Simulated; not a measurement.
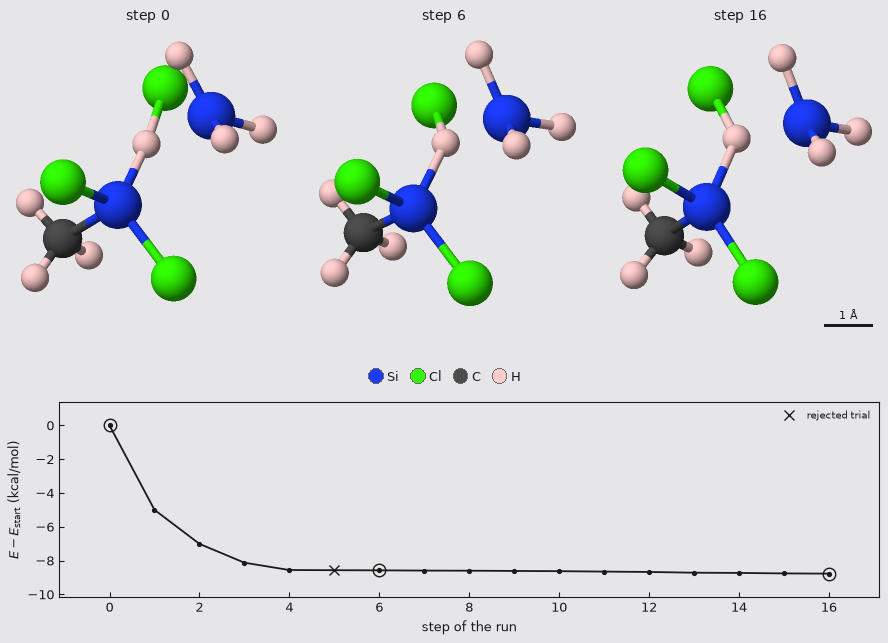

Frames of a constrained relaxation of CH7Cl3Si2, marked on the history of the run. Style: ball-and-stick. Shown from a free direction.

The reaction that was planned forms Si1–Cl7, Si2–H6 and breaks Si1–Si2, H6–Cl7 (atoms numbered from 1 in input order).

Theory: RKS PBE0-D4/def2-SVP.

Input file:
```yaml
crystal:
  periodic: [false, false, false]
  atoms:
    - {symbol: Si, position_ang: [-0.700300, 0.226700, -0.171400]}
    - {symbol: Si, position_ang: [0.629600, -1.761200, 1.305700]}
    - {symbol: Cl, position_ang: [-1.821600, -1.151400, -1.189400]}
    - {symbol: Cl, position_ang: [-1.839500, 0.849000, 1.409400]}
    - {symbol: C, position_ang: [-0.539000, 1.724700, -1.340300]}
    - {symbol: H, position_ang: [1.007600, 0.023700, 0.081000]}
    - {symbol: Cl, position_ang: [2.732600, 0.071000, 0.169100]}
    - {symbol: H, position_ang: [1.371000, -2.528500, 0.326600]}
    - {symbol: H, position_ang: [1.240200, -1.072200, 2.423400]}
    - {symbol: H, position_ang: [-0.580900, -2.480500, 1.730300]}
    - {symbol: H, position_ang: [-0.008700, 1.450100, -2.248200]}
    - {symbol: H, position_ang: [0.020300, 2.526700, -0.866300]}
    - {symbol: H, position_ang: [-1.511400, 2.121900, -1.629900]}
basis:
  gaussian: {orbitals: def2-SVP}
hamiltonian: {xc: pbe0, dispersion: d4}
relax: {f_tol: 0.04, max_steps: 150, escape_saddle: false, constraints: [{distance: [0, 6]}, {distance: [1, 5]}, {distance: [0, 1]}, {distance: [5, 6]}]}
```

Launched with:
```bash
dft run in.yaml --threads 4 --pin off --events-out ev --progress --plain --max-ram 46080MiB --backend cpu
```

> What happens along the run?

The energy falls by 8.77 kcal/mol in 15 accepted moves (16 points after the start). The largest force component left free by the constraints goes from 0.68 to 0.02 eV/Å. The line search rejected the trial step at point 5 of the run, counted from 0. The forces were under the threshold at step 6 (counted from 0), but the run went on from there. The largest move after the best rigid fit is that of Cl7, 1.00 Å. Largest moves by element: Cl 1.00 Å, H 0.38 Å, C 0.22 Å, Si 0.18 Å. Among the contacts that change: Si2–Cl7 3.012 → 3.566 Å, Si1–H6 1.738 → 1.941 Å, Si1–C5 1.907 → 1.853 Å, Si2–H8 1.448 → 1.486 Å. Bond angles that change, for instance: H8–Si2–H9 123.9° → 114.8°, Cl4–Si1–C5 106.4° → 111.5°, Si1–C5–H13 112.0° → 107.7°. The run took roughly 2.4 core-minutes on a shared host. From step 0 to 6: Cl7 moves most (0.78 Å), energy −8.57 kcal/mol. From step 6 to 16: Cl7 moves most (0.63 Å), energy −0.19 kcal/mol.

Hardware: 4 threads of AMD EPYC 7R13. The machine was shared, and the program was a development build.
